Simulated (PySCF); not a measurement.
# C₆H₈N₂: NMR shifts and electronic excitations in gas and solvents, part 2 of 2

PySCF 2.14.0. Atoms count from 0. The steps go on from the part before.

## 5. TDDFT and polarisability: CAM-B3LYP/def2-SVPD

What the job is given:

```
{"job": {"kind": "uv", "xc": "CAM-B3LYP", "basis": "def2-SVPD", "dynamic": true, "nstates": 6, "ntriplets": 0}, "charge": 0, "multiplicity": 1}
N     -3.187024     0.829197    -1.466065
C     -2.500363     0.318364    -0.687035
C     -1.605418    -0.303692     0.280509
C     -0.248103     0.411446     0.374147
C      0.653268    -0.268335     1.380007
N      1.744854    -0.741667     0.946091
C      1.849975    -0.478434    -0.479194
C      0.608730     0.339609    -0.903866
H     -1.459297    -1.357902    -0.008412
H     -2.107578    -0.311293     1.261853
H     -0.438240     1.453168     0.683540
H      0.377235    -0.366762     2.439297
H      2.796261     0.051745    -0.673021
H      1.934896    -1.443049    -1.006980
H      0.061472    -0.132737    -1.732970
H      0.885934     1.345364    -1.247107
```

Method: TDDFT CAM-B3LYP/def2-SVPD, vertical, gas phase, core orbitals frozen in the response.

The log of the run:

```text
coarse grid: 13600 points
cycle   1  E = -342.3563815876  dE =  1.222e+00  |g| = 5.540e-01  |ddm| = 6.241e+00
cycle   2  E = -342.2300278796  dE =  1.264e-01  |g| = 9.843e-01  |ddm| = 2.202e+00
cycle   3  E = -342.4397268490  dE = -2.097e-01  |g| = 5.871e-02  |ddm| = 1.268e+00
cycle   4  E = -342.4400245057  dE = -2.977e-04  |g| = 5.442e-02  |ddm| = 2.115e-01
cycle   5  E = -342.4406434396  dE = -6.189e-04  |g| = 1.374e-02  |ddm| = 1.038e-01
cycle   6  E = -342.4406818119  dE = -3.837e-05  |g| = 3.886e-03  |ddm| = 2.750e-02
cycle   7  E = -342.4406858616  dE = -4.050e-06  |g| = 9.138e-04  |ddm| = 8.493e-03
final grid: 132208 points
cycle   8  E = -342.5050048728  dE = -3.686e-05  |g| = 3.011e-03  |ddm| = 9.225e-02
cycle   9  E = -342.5050052563  dE = -3.835e-07  |g| = 2.923e-03  |ddm| = 1.183e-02
cycle  10  E = -342.5050072955  dE = -2.039e-06  |g| = 6.080e-04  |ddm| = 4.929e-03
cycle  11  E = -342.5050073525  dE = -5.692e-08  |g| = 3.473e-04  |ddm| = 1.128e-03
cycle  12  E = -342.5050073771  dE = -2.459e-08  |g| = 6.853e-05  |ddm| = 5.606e-04
cycle  13  E = -342.5050073781  dE = -9.909e-10  |g| = 2.396e-05  |ddm| = 1.575e-04
converged SCF energy = -342.5050073781

Static polarisability (au): isotropic 76.865, principal 60.239 76.219 94.138

Singlet excitations
state   eV       nm        f      main configurations
  1   5.3704    230.9   0.00238   H->L 0.87
  2   7.3582    168.5   0.17567   H-1->L 0.87
  3   7.3971    167.6   0.05477   H->L+1 0.75
  4   7.6301    162.5   0.00122   H-2->L+5 0.15, H-2->L+3 0.12, H-3->L+2 0.10
  5   7.8356    158.2   0.00292   H-1->L+1 0.69
  6   7.9566    155.8   0.00199   H-3->L+2 0.14, H-3->L+4 0.12, H-2->L+5 0.11
```

Wall time 62 s (1 thread, shared host).

The orbitals next to the gap, with their largest atomic shares:

| orbital | eV | atoms |
| --- | --- | --- |
| HOMO−3 | -11.14 | N0 42 %, C1 32 %, C2 7 % |
| HOMO−2 | -10.96 | N0 40 %, C1 30 %, C2 11 % |
| HOMO−1 | -9.87 | N5 27 %, C4 20 %, C6 13 % |
| HOMO | -9.33 | N5 60 %, C4 11 %, C6 9 % |
| LUMO | 0.54 | N5 31 %, C4 27 %, C3 7 % |
| LUMO+1 | 0.94 | C4 15 %, C2 12 %, C1 10 % |
| LUMO+2 | 1.61 | H9 18 %, C1 12 %, C2 11 % |

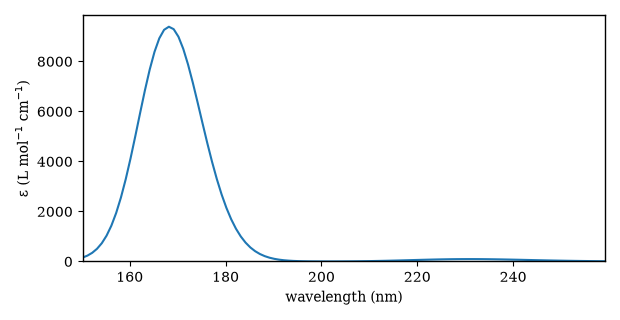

Absorption spectrum: each of the 6 states is a Gaussian band of 0.4 eV half-width at 1/e. Beyond the last state computed it falls off for lack of states.

Further results of this job:

| property | computed |
| --- | --- |
| dipole moment (D) | 2.02 |
| polarisability (Å³) | 11.39 |
| HOMO–LUMO gap (eV) | 9.87 |
| −ε(HOMO) (eV) | 9.33 |
| C6 with itself (au) | 2596 |

## 6. Ultraviolet spectrum: CAM-B3LYP/def2-SVPD in benzene

Settings changed since step 5:

```diff
@@ -1,2 +1,2 @@
-{"job": {"kind": "uv", "xc": "CAM-B3LYP", "basis": "def2-SVPD", "dynamic": true, "nstates": 6, "ntriplets": 0}, "charge": 0, "multiplicity": 1}
+{"job": {"kind": "uv", "xc": "CAM-B3LYP", "basis": "def2-SVPD", "solvent": "benzene", "nstates": 6, "ntriplets": 0}, "charge": 0, "multiplicity": 1}
 N     -3.187024     0.829197    -1.466065
```

Level: TDDFT CAM-B3LYP/def2-SVPD, vertical, IEF-PCM benzene (non-equilibrium linear response), core orbitals frozen in the response.

The log of the run:

```text
coarse grid: 13600 points
cycle   1  E = -342.3728751128  dE =  1.206e+00  |g| = 5.271e-01  |ddm| = 6.239e+00
cycle   2  E = -342.2789729367  dE =  9.390e-02  |g| = 8.868e-01  |ddm| = 2.106e+00
cycle   3  E = -342.4473973347  dE = -1.684e-01  |g| = 5.369e-02  |ddm| = 1.151e+00
cycle   4  E = -342.4476809386  dE = -2.836e-04  |g| = 4.905e-02  |ddm| = 1.811e-01
cycle   5  E = -342.4481868350  dE = -5.059e-04  |g| = 1.204e-02  |ddm| = 9.882e-02
cycle   6  E = -342.4482162406  dE = -2.941e-05  |g| = 3.475e-03  |ddm| = 2.428e-02
cycle   7  E = -342.4482194942  dE = -3.254e-06  |g| = 8.146e-04  |ddm| = 8.128e-03
final grid: 132208 points
cycle   8  E = -342.5125129852  dE = -3.701e-05  |g| = 2.946e-03  |ddm| = 9.205e-02
cycle   9  E = -342.5125135448  dE = -5.596e-07  |g| = 2.724e-03  |ddm| = 1.172e-02
cycle  10  E = -342.5125153469  dE = -1.802e-06  |g| = 5.013e-04  |ddm| = 4.737e-03
cycle  11  E = -342.5125153802  dE = -3.326e-08  |g| = 3.398e-04  |ddm| = 1.008e-03
cycle  12  E = -342.5125154039  dE = -2.366e-08  |g| = 5.481e-05  |ddm| = 5.445e-04
cycle  13  E = -342.5125154045  dE = -6.660e-10  |g| = 1.925e-05  |ddm| = 1.400e-04
converged SCF energy = -342.5125154045

Static polarisability (au): isotropic 87.415, principal 68.339 87.352 106.554

Singlet excitations
state   eV       nm        f      main configurations
  1   5.4499    227.5   0.00302   H->L 0.89
  2   7.2443    171.1   0.30032   H-1->L 0.91
  3   7.5268    164.7   0.02118   H->L+1 0.78
  4   7.6717    161.6   0.00053   H-2->L+3 0.28, H-3->L+2 0.17, H-2->L+1 0.11
  5   7.8601    157.7   0.00340   H-1->L+1 0.70
  6   7.9840    155.3   0.00392   H-3->L+2 0.25, H-2->L+3 0.18, H-3->L+4 0.11
```

Wall time 52 s (1 thread, shared host).

Key values: HOMO -9.26 eV, LUMO 0.71 eV; lowest singlet 5.45 eV.

## 7. TDDFT and polarisability: CAM-B3LYP/def2-SVPD in tetrahydrofuran

Settings changed since step 6:

```diff
@@ -1,2 +1,2 @@
-{"job": {"kind": "uv", "xc": "CAM-B3LYP", "basis": "def2-SVPD", "solvent": "benzene", "nstates": 6, "ntriplets": 0}, "charge": 0, "multiplicity": 1}
+{"job": {"kind": "uv", "xc": "CAM-B3LYP", "basis": "def2-SVPD", "solvent": "tetrahydrofuran", "nstates": 6, "ntriplets": 0}, "charge": 0, "multiplicity": 1}
 N     -3.187024     0.829197    -1.466065
```

Level: TDDFT CAM-B3LYP/def2-SVPD, vertical, IEF-PCM tetrahydrofuran (non-equilibrium linear response), core orbitals frozen in the response.

The log of the run:

```text
coarse grid: 13600 points
cycle   1  E = -342.3851385789  dE =  1.194e+00  |g| = 5.092e-01  |ddm| = 6.238e+00
cycle   2  E = -342.3104147143  dE =  7.472e-02  |g| = 8.213e-01  |ddm| = 2.062e+00
cycle   3  E = -342.4538787330  dE = -1.435e-01  |g| = 5.082e-02  |ddm| = 1.081e+00
cycle   4  E = -342.4541707842  dE = -2.921e-04  |g| = 4.516e-02  |ddm| = 1.584e-01
cycle   5  E = -342.4546021371  dE = -4.314e-04  |g| = 1.097e-02  |ddm| = 9.745e-02
cycle   6  E = -342.4546265213  dE = -2.438e-05  |g| = 3.202e-03  |ddm| = 2.188e-02
cycle   7  E = -342.4546293028  dE = -2.782e-06  |g| = 7.458e-04  |ddm| = 8.387e-03
final grid: 132208 points
cycle   8  E = -342.5189011770  dE = -3.708e-05  |g| = 2.901e-03  |ddm| = 9.193e-02
cycle   9  E = -342.5189018523  dE = -6.753e-07  |g| = 2.587e-03  |ddm| = 1.163e-02
cycle  10  E = -342.5189034971  dE = -1.645e-06  |g| = 4.290e-04  |ddm| = 4.643e-03
cycle  11  E = -342.5189035181  dE = -2.095e-08  |g| = 3.293e-04  |ddm| = 9.307e-04
cycle  12  E = -342.5189035402  dE = -2.218e-08  |g| = 4.743e-05  |ddm| = 5.275e-04
cycle  13  E = -342.5189035408  dE = -5.247e-10  |g| = 1.612e-05  |ddm| = 1.301e-04
converged SCF energy = -342.5189035408

Static polarisability (au): isotropic 97.790, principal 77.561 98.368 117.439

Singlet excitations
state   eV       nm        f      main configurations
  1   5.5427    223.7   0.00289   H->L 0.91
  2   7.2403    171.2   0.28573   H-1->L 0.92
  3   7.6447    162.2   0.02264   H->L+1 0.64
  4   7.7076    160.9   0.00308   H-2->L+3 0.21, H-3->L+2 0.16, H->L+1 0.15
  5   7.8988    157.0   0.00282   H-1->L+1 0.67
  6   8.0124    154.7   0.00435   H-3->L+2 0.32, H-2->L+3 0.15
```

Wall time 48 s (1 thread, shared host).

This run: HOMO -9.24 eV, LUMO 0.81 eV; lowest singlet 5.54 eV.

## 8. Run by run: NMR shifts

Shifts (ppm) of some atoms, chosen among heavy atoms and hydrogens apart, with basis size and wall time:

| run | C4 | C1 | C6 | H9 | H8 | N5 | N0 | functions | time |
| --- | --- | --- | --- | --- | --- | --- | --- | --- | --- |
| PBE0/pcSseg-1 in benzene | 172.5 | 127.1 | 65.0 | 2.48 | 1.81 | 389.2 | 296.2 | 176 | 30 s |
| PBE0/pcSseg-1 in tetrahydrofuran | 174.9 | 130.0 | 65.4 | 2.66 | 1.99 | 381.3 | 288.3 | 176 | 28 s |

The continuum's effect on the ground state:

| solvent | ε | polarisation energy (Eh) | μ (D) |
| --- | --- | --- | --- |
| benzene | 2.27 | -0.0079 | 2.23 |
| tetrahydrofuran | 7.43 | -0.0156 | 2.42 |

## 9. Comparing the runs: electronic excitations

Excitations and ground-state properties, with basis size and wall time:

| run | lowest singlet (eV) | brightest (eV) | f | gap (eV) | α (Å³) | μ (D) | functions | time |
| --- | --- | --- | --- | --- | --- | --- | --- | --- |
| CAM-B3LYP/def2-SVPD | 5.37 | 7.36 | 0.176 | 9.87 | 11.39 | 2.02 | 224 | 62 s |
| CAM-B3LYP/def2-SVPD in benzene | 5.45 | 7.24 | 0.300 | 9.97 | 12.95 | 2.25 | 224 | 52 s |
| CAM-B3LYP/def2-SVPD in tetrahydrofuran | 5.54 | 7.24 | 0.286 | 10.05 | 14.49 | 2.43 | 224 | 48 s |

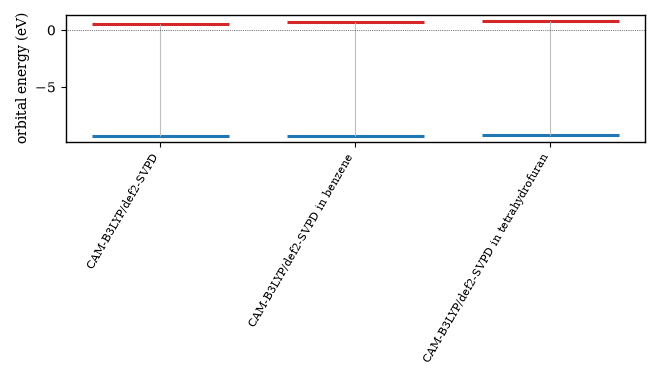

HOMO (blue) and LUMO (red) run by run.

The continuum's effect on the ground state:

| solvent | ε | polarisation energy (Eh) | μ (D) |
| --- | --- | --- | --- |
| benzene | 2.27 | -0.0083 | 2.25 |
| tetrahydrofuran | 7.43 | -0.0166 | 2.43 |

## 10. Outcome

This closing draws on all 2 parts.

| quantity | value |
| --- | --- |
| point group | C1 |
| rotational constants (main isotopes) | 5.53, 1.23, 1.07 GHz |
| 13C shifts against TMS (PBE0/pcSseg-1, benzene) | 172.5, 127.1, 65.0, 49.3, 27.8, 22.3 ppm |
| 1H shifts against TMS (PBE0/pcSseg-1, benzene) | 7.19, 4.18, 4.10, 3.00, 2.48, 2.09, 1.81, 1.57 ppm |
| 15N shifts against NH3 (PBE0/pcSseg-1, benzene) | 389.2, 296.2 ppm |
| lowest singlet (CAM-B3LYP/def2-SVPD) | 5.37 eV (231 nm), f = 0.002 |
| brightest single state of those computed | state 2, 7.36 eV, f = 0.176 |
| range of the shift of N5 | 381.3 to 389.2 ppm |
| range of the lowest singlet | 5.37 to 5.54 eV |

Over 3 steps the energy fell by 0.061 eV; of the close pairs, C4–H11 changed most, 1.078 to 1.099 Å. At PBE0/pcSseg-1: The largest span, 668 ppm, is at N5, where the paramagnetic term is -451 ppm. The lowest singlet, at 5.37 eV, is HOMO→LUMO 0.87 and is weak; of the 6 states computed, the strongest absorption comes from state 2 at 7.36 eV. In ppm, N5 moves most: its shift spreads over 7.9 ppm, from 381.3 (PBE0/pcSseg-1 in tetrahydrofuran) to 389.2 (PBE0/pcSseg-1 in benzene). The continuum holds electrostatics alone: no hydrogen bonds to the solvent, and the gas-phase geometry is kept. The lowest singlet runs from 5.37 eV (CAM-B3LYP/def2-SVPD) to 5.54 eV (CAM-B3LYP/def2-SVPD in tetrahydrofuran), while the orbital gap spans 9.87 to 10.05 eV. The lowest state need not be the same one in every run.
